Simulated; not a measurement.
# CH8ClNOSi: molecular dynamics (part 4 of 5)

CH8ClNOSi; UKS revPBE-D4/STO-3G. It belongs to a series of runs on one base structure; here: dynamics from the start.

Geometry of the input (Å):
```
Si -0.2535  -0.9253  -0.0269
Cl -0.1766  0.1826  2.2025
H  -1.0012  -0.1530  -1.0087
H  0.9134  -1.7842  0.0199
N  -1.5007  -2.0393  0.3820
H  1.0520  0.7185  1.0727
O  1.1914  0.5511  -0.1766
C  0.9436  1.7609  -0.8379
H  -1.3482  -2.7866  1.0394
H  -2.4688  -1.7605  0.4029
H  0.7195  1.5484  -1.8848
H  0.0966  2.2942  -0.3982
H  1.8325  2.3932  -0.7864
```

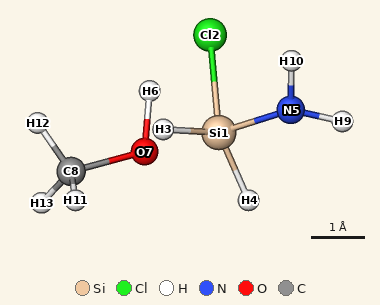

Fig. 1: The geometry at step 91 of the log (ball-and-stick view, seen at a tilt; atoms are numbered from 1 in the order of the input).

## Trajectory as extended XYZ, continued
```
13
Properties=species:S:1:pos:R:3:forces:R:3 step=65 time_fs=32.5 energy=-24811.63374 temperature=422.1
Si   -0.2999   -0.8598    0.0014    0.0914   0.7614   1.6923
Cl   -0.1720    0.1560    2.1691   -0.3363  -0.5280  -0.4912
H    -1.1053    0.1285   -0.7362    0.1965  -0.5043  -0.3182
H     0.8749   -1.6267   -0.4437   -0.4508  -0.1405  -0.2774
N    -1.5258   -2.1713    0.3240    0.1990   0.3330   1.3518
H     0.9853    1.1537    0.9515    0.6121  -2.3831  -1.5440
O     1.2200    0.6334   -0.0294   -0.1187  -0.5089   4.7315
C     0.9940    1.6955   -0.9107    1.1128   0.5884  -3.4574
H    -1.0987   -2.8697    1.0449   -0.1177   0.4291  -0.7232
H    -2.2972   -1.7361    0.9603    0.4070  -0.2168  -0.7051
H     0.5220    1.2484   -1.7901   -0.5279   0.1284  -1.0065
H     0.3752    2.4797   -0.5436   -1.2846   1.6036   0.7519
H     1.9625    2.1125   -1.2629    0.2171   0.4376  -0.0045
13
Properties=species:S:1:pos:R:3:forces:R:3 step=67 time_fs=33.5 energy=-24811.48689 temperature=320.2
Si   -0.3007   -0.8571    0.0037    0.0528   1.1497   1.5140
Cl   -0.1729    0.1526    2.1650   -0.3335  -0.4328  -0.3037
H    -1.1169    0.1577   -0.7217    0.3467  -0.8209  -0.1655
H     0.8825   -1.6154   -0.4337   -0.4873  -0.2162  -0.3113
N    -1.5185   -2.1659    0.3273   -0.5382   0.1871   2.0303
H     0.9621    1.1682    0.9900    0.7669  -2.6964  -2.2032
O     1.2196    0.6330   -0.0285   -0.2956  -0.2482   5.2700
C     0.9958    1.6931   -0.9146    0.6801   0.9464  -3.3963
H    -1.1028   -2.9015    1.0374   -0.2405   0.8618  -0.9744
H    -2.3233   -1.7390    0.9766    1.2013  -0.5533  -1.2367
H     0.5175    1.2399   -1.8028   -0.3649   0.3341  -0.6241
H     0.3658    2.4862   -0.5295   -0.7220   1.0380   0.3174
H     1.9773    2.0964   -1.2711   -0.0657   0.4506   0.0837
13
Properties=species:S:1:pos:R:3:forces:R:3 step=70 time_fs=35.0 energy=-24811.53318 temperature=352.8
Si   -0.3020   -0.8523    0.0081   -0.0432   1.3675   1.3457
Cl   -0.1745    0.1473    2.1588   -0.3406  -0.3640  -0.0843
H    -1.1278    0.1864   -0.7026    0.4560  -1.0744  -0.0511
H     0.8850   -1.6026   -0.4244   -0.4817  -0.3181  -0.3500
N    -1.5085   -2.1575    0.3350   -0.9840   0.1228   1.9858
H     0.9411    1.1422    1.0079    0.8217  -2.4234  -2.3472
O     1.2185    0.6321   -0.0213   -0.4402  -0.1262   4.7508
C     0.9992    1.6911   -0.9255   -0.3496   1.6402  -2.7497
H    -1.1133   -2.9334    1.0089   -0.1728   0.9925  -0.8945
H    -2.3403   -1.7532    0.9785    1.5397  -0.6200  -1.3797
H     0.5050    1.2337   -1.8316   -0.0203   0.6028   0.0959
H     0.3413    2.5118   -0.5045    0.4246  -0.2306  -0.5054
H     1.9975    2.0804   -1.2819   -0.4096   0.4309   0.1835
13
Properties=species:S:1:pos:R:3:forces:R:3 step=72 time_fs=36.0 energy=-24811.74353 temperature=499.3
Si   -0.3028   -0.8485    0.0117   -0.1215   1.2211   1.3175
Cl   -0.1757    0.1436    2.1546   -0.3576  -0.3763   0.0134
H    -1.1298    0.1930   -0.6907    0.4370  -1.0648  -0.0620
H     0.8810   -1.5977   -0.4223   -0.4459  -0.3643  -0.3650
N    -1.5025   -2.1519    0.3417   -0.7739   0.2598   1.2852
H     0.9368    1.0955    0.9920    0.7266  -1.7692  -1.8952
O     1.2175    0.6315   -0.0129   -0.4059  -0.2514   3.5999
C     1.0013    1.6914   -0.9356   -0.8461   1.8122  -2.0625
H    -1.1224   -2.9430    0.9791    0.0267   0.6892  -0.5724
H    -2.3337   -1.7701    0.9635    1.1497  -0.3995  -1.0418
H     0.4959    1.2364   -1.8506    0.1687   0.6598   0.4640
H     0.3285    2.5279   -0.4927    0.9570  -0.8219  -0.8849
H     2.0065    2.0749   -1.2870   -0.5149   0.4053   0.2038
13
Properties=species:S:1:pos:R:3:forces:R:3 step=75 time_fs=37.5 energy=-24811.99896 temperature=675.3
Si   -0.3042   -0.8421    0.0179   -0.1713   0.6252   1.3741
Cl   -0.1777    0.1380    2.1483   -0.3974  -0.4491   0.1160
H    -1.1252    0.1843   -0.6743    0.2620  -0.7809  -0.2106
H     0.8670   -1.5969   -0.4258   -0.3653  -0.3886  -0.3680
N    -1.4945   -2.1429    0.3533    0.4154   0.6061  -0.5462
H     0.9423    0.9975    0.9386    0.0938   0.1207   0.4686
O     1.2156    0.6301    0.0034    0.1677  -1.1195  -0.0641
C     1.0031    1.6944   -0.9537   -1.0789   1.5342  -0.7282
H    -1.1347   -2.9470    0.9255    0.4546  -0.2156   0.1145
H    -2.3063   -1.8012    0.9245   -0.4078   0.2733   0.0834
H     0.4856    1.2521   -1.8704    0.2804   0.5083   0.6527
H     0.3268    2.5369   -0.4912    1.1969  -1.0739  -1.0507
H     2.0109    2.0738   -1.2910   -0.4500   0.3598   0.1584
13
Properties=species:S:1:pos:R:3:forces:R:3 step=78 time_fs=39.0 energy=-24811.79440 temperature=536.7
Si   -0.3057   -0.8352    0.0251    0.0167  -0.1614   1.4264
Cl   -0.1799    0.1320    2.1421   -0.4287  -0.4770   0.2651
H    -1.1153    0.1593   -0.6625   -0.0721  -0.2550  -0.4851
H     0.8452   -1.6044   -0.4371   -0.2808  -0.3616  -0.3458
N    -1.4858   -2.1331    0.3641    1.8743   0.7687  -2.0929
H     0.9487    0.9028    0.8986   -1.0613   2.2173   4.2916
O     1.2141    0.6271    0.0194    1.2948  -2.2562  -5.1917
C     1.0031    1.7001   -0.9730   -0.6495   0.6938   0.6964
H    -1.1375   -2.9553    0.8740    0.6934  -0.9169   0.5564
H    -2.2881   -1.8264    0.8875   -2.1042   0.8508   1.2084
H     0.4809    1.2782   -1.8770    0.1464   0.1201   0.3464
H     0.3499    2.5239   -0.5115    0.7469  -0.5317  -0.7194
H     2.0060    2.0805   -1.2918   -0.1758   0.3091   0.0443
13
Properties=species:S:1:pos:R:3:forces:R:3 step=80 time_fs=40.0 energy=-24811.79579 temperature=537.2
Si   -0.3067   -0.8306    0.0306    0.3048  -0.5869   1.3440
Cl   -0.1815    0.1279    2.1380   -0.4678  -0.4408   0.4946
H    -1.1091    0.1388   -0.6601   -0.3305   0.1194  -0.6789
H     0.8272   -1.6138   -0.4488   -0.2355  -0.3215  -0.3167
N    -1.4785   -2.1259    0.3696    1.8356   0.7055  -1.9809
H     0.9422    0.8629    0.9167   -1.0746   2.4389   4.1904
O     1.2139    0.6236    0.0267    1.3310  -2.0634  -5.7591
C     1.0023    1.7047   -0.9854   -0.0059  -0.1099   1.3617
H    -1.1315   -2.9707    0.8458    0.5543  -0.7768   0.5112
H    -2.2985   -1.8340    0.8756   -2.0032   0.7042   1.1726
H     0.4797    1.2977   -1.8767   -0.0379  -0.1884  -0.0553
H     0.3748    2.5082   -0.5342    0.0880   0.2552  -0.2338
H     2.0003    2.0887   -1.2916    0.0415   0.2647  -0.0498
13
Properties=species:S:1:pos:R:3:forces:R:3 step=83 time_fs=41.5 energy=-24811.95936 temperature=648.0
Si   -0.3079   -0.8241    0.0396    0.8224  -0.8271   0.8750
Cl   -0.1842    0.1215    2.1322   -0.5906  -0.3299   1.0792
H    -1.1063    0.1109   -0.6691   -0.5876   0.4748  -0.8205
H     0.7961   -1.6334   -0.4719   -0.1926  -0.2286  -0.2473
N    -1.4655   -2.1143    0.3756    0.1749   0.2874  -0.5263
H     0.9162    0.8445    1.0091    0.1055   1.5384   0.1809
O     1.2149    0.6161    0.0316    0.2101  -0.8314  -2.4018
C     1.0014    1.7113   -1.0019    1.0795  -1.3754   1.7030
H    -1.1136   -3.0057    0.8117    0.0356   0.1890   0.1523
H    -2.3455   -1.8345    0.8763   -0.0516  -0.0808   0.1568
H     0.4767    1.3227   -1.8786   -0.2589  -0.5250  -0.5864
H     0.4113    2.4922   -0.5704   -1.0164   1.5597   0.6080
H     1.9929    2.1055   -1.2925    0.2697   0.1488  -0.1729
13
Properties=species:S:1:pos:R:3:forces:R:3 step=85 time_fs=42.5 energy=-24811.83797 temperature=565.3
Si   -0.3084   -0.8202    0.0459    1.0491  -0.7084   0.3260
Cl   -0.1862    0.1171    2.1287   -0.6929  -0.2427   1.5187
H    -1.1111    0.0976   -0.6846   -0.5646   0.4814  -0.7318
H     0.7729   -1.6494   -0.4904   -0.1742  -0.1364  -0.1813
N    -1.4565   -2.1062    0.3790   -0.9711  -0.1612   0.3569
H     0.8983    0.8521    1.0791    0.7137   0.9852  -1.8289
O     1.2158    0.6104    0.0327   -0.3859  -0.0962  -0.6937
C     1.0018    1.7144   -1.0112    1.3176  -1.7446   1.7503
H    -1.1005   -3.0281    0.7913   -0.2879   0.8550  -0.0518
H    -2.3805   -1.8346    0.8802    1.2281  -0.4978  -0.4454
H     0.4720    1.3336   -1.8861   -0.2422  -0.5726  -0.6485
H     0.4251    2.4981   -0.5886   -1.2969   1.8124   0.8456
H     1.9908    2.1187   -1.2950    0.3073   0.0259  -0.2160
13
Properties=species:S:1:pos:R:3:forces:R:3 step=88 time_fs=44.0 energy=-24811.63695 temperature=425.4
Si   -0.3085   -0.8146    0.0557    1.0045  -0.3435  -0.6640
Cl   -0.1895    0.1104    2.1242   -0.7650  -0.0934   1.9778
H    -1.1277    0.0856   -0.7202   -0.2274   0.2110  -0.3316
H     0.7352   -1.6754   -0.5211   -0.1304   0.0559  -0.0569
N    -1.4444   -2.0944    0.3846   -1.8732  -0.6921   0.9135
H     0.8849    0.8800    1.1490    1.0582   0.3993  -3.0777
O     1.2168    0.6018    0.0338   -0.7790   0.7641   0.2412
C     1.0041    1.7166   -1.0224    0.5700  -1.0463   1.9002
H    -1.0864   -3.0456    0.7596   -0.5056   1.3039  -0.1393
H    -2.4091   -1.8442    0.8774    2.0795  -0.6930  -0.7799
H     0.4611    1.3400   -1.9080    0.0553  -0.3989  -0.2203
H     0.4240    2.5372   -0.6016   -0.6807   0.7412   0.4340
H     1.9930    2.1384   -1.3026    0.1939  -0.2083  -0.1971
13
Properties=species:S:1:pos:R:3:forces:R:3 step=91 time_fs=45.5 energy=-24811.63134 temperature=420.8
Si   -0.3078   -0.8094    0.0649    0.5466  -0.1010  -1.5185
Cl   -0.1933    0.1036    2.1209   -0.6531   0.0949   2.0302
H    -1.1490    0.0780   -0.7628    0.2666  -0.1272   0.1918
H     0.6947   -1.7001   -0.5530   -0.0309   0.2910   0.0765
N    -1.4350   -2.0836    0.3915   -1.6579  -0.7104   0.5863
H     0.8935    0.9167    1.1544    0.9676  -0.0541  -3.1787
O     1.2167    0.5942    0.0351   -0.8166   1.4265   0.2293
C     1.0074    1.7169   -1.0303   -0.4579   0.1450   1.8888
H    -1.0826   -3.0363    0.7254   -0.3416   0.8820   0.0113
H    -2.3953   -1.8679    0.8589    1.5065  -0.4494  -0.4692
H     0.4516    1.3380   -1.9343    0.4368  -0.1442   0.4402
H     0.4087    2.5915   -0.6056    0.2632  -0.8142  -0.1961
H     1.9993    2.1536   -1.3143   -0.0291  -0.4389  -0.0917
13
Properties=species:S:1:pos:R:3:forces:R:3 step=93 time_fs=46.5 energy=-24811.68770 temperature=459.8
Si   -0.3071   -0.8059    0.0704    0.1286  -0.0928  -1.8666
Cl   -0.1960    0.0991    2.1194   -0.5198   0.2074   1.8738
H    -1.1606    0.0719   -0.7896    0.5553  -0.2691   0.4885
H     0.6673   -1.7134   -0.5735    0.0742   0.4411   0.1527
N    -1.4303   -2.0770    0.3967   -0.8301  -0.4382  -0.0673
H     0.9110    0.9411    1.1201    0.7711  -0.2422  -2.7967
O     1.2160    0.5902    0.0361   -0.7009   1.7341  -0.1298
C     1.0093    1.7172   -1.0336   -0.8200   0.6678   1.7348
H    -1.0844   -3.0190    0.7025   -0.0395   0.1626   0.1892
H    -2.3672   -1.8894    0.8405    0.2914  -0.0955   0.0818
H     0.4500    1.3345   -1.9475    0.5926  -0.0366   0.7614
H     0.4003    2.6202   -0.6097    0.6536  -1.4893  -0.4201
H     2.0034    2.1589   -1.3233   -0.1565  -0.5493  -0.0017
13
Properties=species:S:1:pos:R:3:forces:R:3 step=96 time_fs=48.0 energy=-24811.73430 temperature=492.1
Si   -0.3060   -0.8009    0.0775   -0.4406  -0.2240  -1.9936
Cl   -0.2004    0.0925    2.1181   -0.3437   0.2948   1.5211
H    -1.1676    0.0579   -0.8205    0.8087  -0.2918   0.7495
H     0.6278   -1.7252   -0.6014    0.2753   0.5975   0.2240
N    -1.4239   -2.0677    0.4041    0.8657   0.0376  -1.2208
H     0.9501    0.9737    1.0216    0.2675  -0.0088  -1.0891
O     1.2143    0.5861    0.0373   -0.2493   1.7292  -1.7039
C     1.0110    1.7186   -1.0361   -0.7628   0.8003   1.4323
H    -1.0867   -2.9928    0.6720    0.4859  -1.0271   0.4130
H    -2.3252   -1.9222    0.8166   -2.0365   0.4660   1.0813
H     0.4581    1.3287   -1.9534    0.5769  -0.0270   0.8684
H     0.3997    2.6359   -0.6234    0.7654  -1.7478  -0.3951
H     2.0066    2.1567   -1.3367   -0.2125  -0.5989   0.1128
13
Properties=species:S:1:pos:R:3:forces:R:3 step=98 time_fs=49.0 energy=-24811.71381 temperature=477.3
Si   -0.3055   -0.7975    0.0814   -0.6426  -0.3069  -1.8673
Cl   -0.2034    0.0882    2.1178   -0.2611   0.3198   1.3141
H    -1.1630    0.0451   -0.8325    0.8231  -0.1810   0.7769
H     0.6045   -1.7261   -0.6175    0.4203   0.6284   0.2363
N    -1.4191   -2.0614    0.4082    1.0906   0.0389  -1.4012
H     0.9801    0.9952    0.9407   -0.2846   0.7811   1.2371
O     1.2129    0.5847    0.0369    0.2886   1.1153  -3.8649
C     1.0113    1.7203   -1.0362   -0.3409   0.3756   1.2202
H    -1.0831   -2.9858    0.6563    0.6323  -1.3072   0.4235
H    -2.3180   -1.9393    0.8121   -2.5028   0.5879   1.2647
H     0.4704    1.3245   -1.9471    0.3968  -0.1141   0.6599
H     0.4083    2.6259   -0.6373    0.5201  -1.3984  -0.1545
H     2.0063    2.1482   -1.3444   -0.1398  -0.5393   0.1550
13
Properties=species:S:1:pos:R:3:forces:R:3 step=101 time_fs=50.5 energy=-24811.63482 temperature=423.5
Si   -0.3050   -0.7928    0.0860   -0.5699  -0.3353  -1.4947
Cl   -0.2081    0.0819    2.1179   -0.1690   0.3864   1.1581
H    -1.1417    0.0233   -0.8370    0.5931   0.1484   0.5904
H     0.5775   -1.7163   -0.6373    0.6222   0.5537   0.2090
N    -1.4108   -2.0522    0.4126   -0.6712  -0.8479  -0.4356
H     1.0182    1.0448    0.8495   -0.8823   2.0421   4.2767
O     1.2113    0.5837    0.0316    0.8815  -0.0215  -6.4341
C     1.0114    1.7232   -1.0347    0.7580  -1.0188   0.7609
H    -1.0671   -2.9971    0.6398    0.3413  -0.5412   0.2269
H    -2.3476   -1.9550    0.8261   -0.6410   0.3824   0.4813
H     0.4951    1.3158   -1.9271   -0.0449  -0.3177   0.0240
H     0.4288    2.5883   -0.6595   -0.3107  -0.1104   0.4774
H     2.0039    2.1262   -1.3531    0.0929  -0.3202   0.1597
13
Properties=species:S:1:pos:R:3:forces:R:3 step=103 time_fs=51.5 energy=-24811.66360 temperature=441.8
Si   -0.3050   -0.7898    0.0885   -0.3419  -0.3334  -1.1665
Cl   -0.2113    0.0778    2.1184   -0.1293   0.4520   1.1534
H    -1.1201    0.0101   -0.8326    0.2931   0.4454   0.3301
H     0.5667   -1.7030   -0.6480    0.7303   0.4437   0.1745
N    -1.4056   -2.0466    0.4151   -1.9996  -1.7558   0.3340
H     1.0341    1.1000    0.8349   -0.5652   1.1836   3.2482
O     1.2108    0.5831    0.0234    0.6381   0.7318  -4.9257
C     1.0121    1.7243   -1.0329    1.5068  -2.1026   0.3199
H    -1.0519   -3.0123    0.6319   -0.0152   0.3028   0.0721
H    -2.3780   -1.9605    0.8425    0.9275   0.2252  -0.1566
H     0.5117    1.3064   -1.9126   -0.3412  -0.4244  -0.4334
H     0.4399    2.5601   -0.6696   -0.9732   0.9497   0.9108
H     2.0030    2.1074   -1.3571    0.2699  -0.1178   0.1392
13
Properties=species:S:1:pos:R:3:forces:R:3 step=106 time_fs=53.0 energy=-24811.60623 temperature=402.4
Si   -0.3051   -0.7854    0.0914    0.0642  -0.4113  -0.6619
Cl   -0.2161    0.0720    2.1197   -0.0803   0.5543   1.1898
H    -1.0835   -0.0008   -0.8211   -0.2442   0.8953  -0.1442
H     0.5638   -1.6756   -0.6610    0.8157   0.2528   0.1371
N    -1.4006   -2.0407    0.4193   -2.8657  -2.6760   0.8803
H     1.0494    1.1975    0.8633    0.1168  -1.5237  -0.0515
O     1.2107    0.5834    0.0063    0.1576   3.0403  -0.8016
C     1.0155    1.7226   -1.0298    1.6997  -2.7403  -0.2439
H    -1.0302   -3.0280    0.6211   -0.4130   1.1320  -0.0435
H    -2.4046   -1.9649    0.8633    2.1288   0.1126  -0.6384
H     0.5300    1.2848   -1.8993   -0.5548  -0.3730  -0.7470
H     0.4384    2.5364   -0.6679   -1.2625   1.5486   1.0103
H     2.0069    2.0777   -1.3605    0.4377   0.1882   0.1146
13
Properties=species:S:1:pos:R:3:forces:R:3 step=109 time_fs=54.5 energy=-24811.52888 temperature=349.1
Si   -0.3052   -0.7814    0.0938    0.2854  -0.5499  -0.3979
Cl   -0.2210    0.0664    2.1218   -0.0173   0.6225   1.1686
H    -1.0520    0.0073   -0.8125   -0.6181   1.1185  -0.4358
H     0.5782   -1.6426   -0.6710    0.7610   0.1051   0.1627
N    -1.3998   -2.0388    0.4247   -2.2940  -2.5205   0.5902
H     1.0664    1.2647    0.8938    0.3347  -2.9467  -1.6140
O     1.2108    0.5876   -0.0122    0.1222   3.9313   1.5588
C     1.0218    1.7162   -1.0270    0.5270  -1.7448  -0.5306
H    -1.0168   -3.0208    0.6096   -0.4560   1.0050   0.0017
H    -2.3879   -1.9668    0.8714    1.7261   0.1189  -0.4703
H     0.5369    1.2557   -1.9011   -0.3956  -0.0117  -0.4395
H     0.4118    2.5431   -0.6460   -0.3291   0.4696   0.2774
H     2.0198    2.0520   -1.3615    0.3536   0.4027   0.1288
13
Properties=species:S:1:pos:R:3:forces:R:3 step=111 time_fs=55.5 energy=-24811.57290 temperature=379.4
Si   -0.3051   -0.7790    0.0952    0.2307  -0.5777  -0.4714
Cl   -0.2243    0.0630    2.1235    0.0320   0.6310   1.1010
H    -1.0378    0.0257   -0.8115   -0.6579   1.0239  -0.3905
H     0.5970   -1.6192   -0.6757    0.6352   0.0482   0.2240
N    -1.4013   -2.0398    0.4289   -1.1588  -1.8323  -0.0750
H     1.0814    1.2760    0.8968    0.3407  -3.1152  -1.8545
O     1.2110    0.5934   -0.0235    0.2015   3.7352   2.2852
C     1.0266    1.7101   -1.0257   -0.3479  -0.8164  -0.7449
H    -1.0133   -3.0037    0.6018   -0.2665   0.3871   0.1011
H    -2.3555   -1.9666    0.8709    0.5728   0.1864   0.0268
H     0.5365    1.2357   -1.9080   -0.1701   0.2965  -0.0595
H     0.3887    2.5548   -0.6270    0.4470  -0.4340  -0.3006
H     2.0328    2.0393   -1.3606    0.1413   0.4672   0.1583
13
Properties=species:S:1:pos:R:3:forces:R:3 step=114 time_fs=57.0 energy=-24811.68456 temperature=457.7
Si   -0.3049   -0.7757    0.0970   -0.0492  -0.4141  -0.8938
Cl   -0.2292    0.0581    2.1268    0.1127   0.5979   0.9373
H    -1.0279    0.0707   -0.8162   -0.4391   0.5366   0.0005
H     0.6359   -1.5833   -0.6785    0.3348  -0.0013   0.3547
N    -1.4047   -2.0433    0.4349    1.0262  -0.4211  -1.4958
H     1.1100    1.2385    0.8689    0.2523  -2.4011  -1.2890
O     1.2116    0.6060   -0.0379    0.3485   2.4970   2.3368
C     1.0333    1.6998   -1.0249   -1.0176   0.2786  -1.1254
H    -1.0117   -2.9741    0.5925    0.2069  -0.9286   0.2929
H    -2.3020   -1.9626    0.8731   -1.7920   0.3567   1.1281
H     0.5336    1.2116   -1.9184    0.1402   0.6324   0.4013
H     0.3635    2.5631   -0.6049    1.1597  -1.1970  -0.8405
H     2.0539    2.0287   -1.3563   -0.2833   0.4639   0.1929
```

The revPBE-D4/STO-3G dynamics run behind this (13 atoms in its input) took 10 min of wall time on one thread of Arm Neoverse V1, with a peak memory of 0.11 GiB. Launch command: `dft run input.yaml --threads 1 --pin off --max-ram 2048MiB --backend cpu --events-out ev --progress --plain --runs-dir out`. The host was shared, so the time is rough. The program was a development build.
